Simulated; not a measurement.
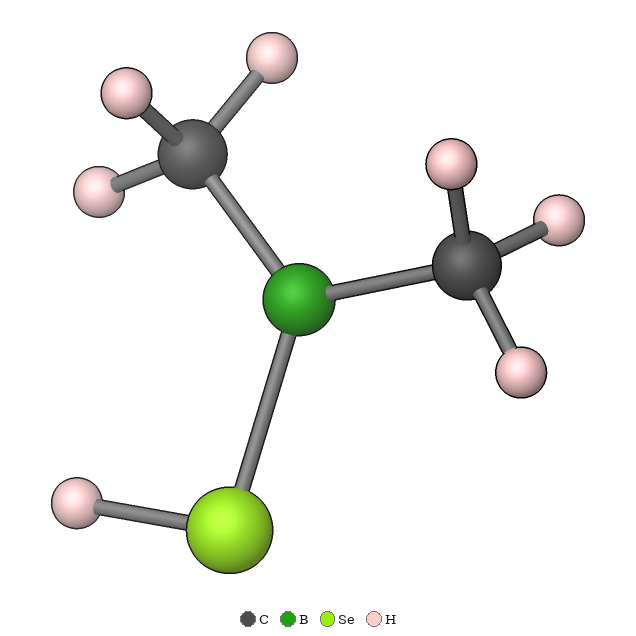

The structure as it stands in the input.

The calculation was set up as follows.

```yaml
crystal:
  periodic: [false, false, false]
  atoms:
    - {symbol: C, position_ang: [0.048868, 1.290210, -0.851628]}
    - {symbol: B, position_ang: [-0.139328, -0.144595, -0.251626]}
    - {symbol: C, position_ang: [0.328511, -0.492651, 1.200043]}
    - {symbol: Se, position_ang: [-0.956559, -1.462652, -1.410182]}
    - {symbol: H, position_ang: [-0.164465, 1.387491, -1.917403]}
    - {symbol: H, position_ang: [-0.613391, 1.981799, -0.315713]}
    - {symbol: H, position_ang: [1.065632, 1.653407, -0.666494]}
    - {symbol: H, position_ang: [0.131738, 0.332898, 1.891502]}
    - {symbol: H, position_ang: [1.419989, -0.612250, 1.182295]}
    - {symbol: H, position_ang: [-0.090573, -1.409140, 1.617275]}
    - {symbol: H, position_ang: [-0.965120, -2.581417, -0.457569]}
basis:
  gaussian: {orbitals: "6-31G*"}
magnetization: {spin_polarized: true, initial_magnetization: 0}
hamiltonian: {xc: {name: revPBE}, dispersion: d3bj}
md: {timestep: 0.5 fs, n_steps: 50, ensemble: nve, temperature: 500, initial_velocities: maxwell_boltzmann, seed: 896}
```

Command:

```sh
dft run in.yaml --threads 4 --pin off --events-out ev --progress --plain --max-ram 10444MiB
```

What the program printed (its end):

```
mean field -68200.77109427 eV, -2506.3321095715 hartree, gradient 1.3e-5 eV, S^2 0.000000; 1 other end points of the search recorded, 0 dependent functions left out
the calculation of the forces begins
reference -68200.77112803 eV, -2506.3321108120 hartree; 29, 29 occupied and 65, 65 virtual orbitals, 1159 factors
md step    50: t =    25.00 fs  T =   280.1 K  F+E_penalty+E_count = -68201.32149471 eV  E_kin = 0.325794 eV  conserved = -68200.99570033 eV  (31 SCF iters, 3 dispersion substeps)
Total energy: -68201.32152847 eV, -2506.3523376550 hartree
Atom 0 at     0.022885     1.305249    -0.898317 Å, force     1.573400    -0.018662     1.083140 eV/Å
Atom 1 at    -0.238900    -0.120697    -0.205591 Å, force     1.246446     0.118192     0.642123 eV/Å
Atom 2 at     0.372595    -0.548750     1.235895 Å, force    -1.788387     1.206581     0.333075 eV/Å
Atom 3 at    -0.950497    -1.456676    -1.411137 Å, force    -0.387981     0.930177    -1.202891 eV/Å
Atom 4 at     0.196169     1.184475    -1.959585 Å, force    -0.350388     0.104332    -0.837155 eV/Å
Atom 5 at    -0.788289     2.002643    -0.702355 Å, force    -0.497171     0.385447    -0.104592 eV/Å
Atom 6 at     0.982712     1.839396    -0.544696 Å, force    -1.098689    -0.760191     0.030608 eV/Å
Atom 7 at     0.559588     0.347564     1.884996 Å, force    -0.154438    -0.373854    -0.288007 eV/Å
Atom 8 at     1.328732    -0.989157     1.072814 Å, force     1.316377    -0.642597    -0.342350 eV/Å
Atom 9 at    -0.220804    -1.280552     1.835105 Å, force     0.117632     0.231800    -0.339275 eV/Å
Atom 10 at    -0.897053    -2.586834    -0.542125 Å, force     0.023199    -1.181225     1.025323 eV/Å
Dipole moment:     0.102033     0.028817     0.201762 e Å
```

The run converged.

Timing: the calculation behind this (11 atoms in its input) took 65 s of wall time on 4 threads of Arm Neoverse V2. The host was shared, and the program was a development build.
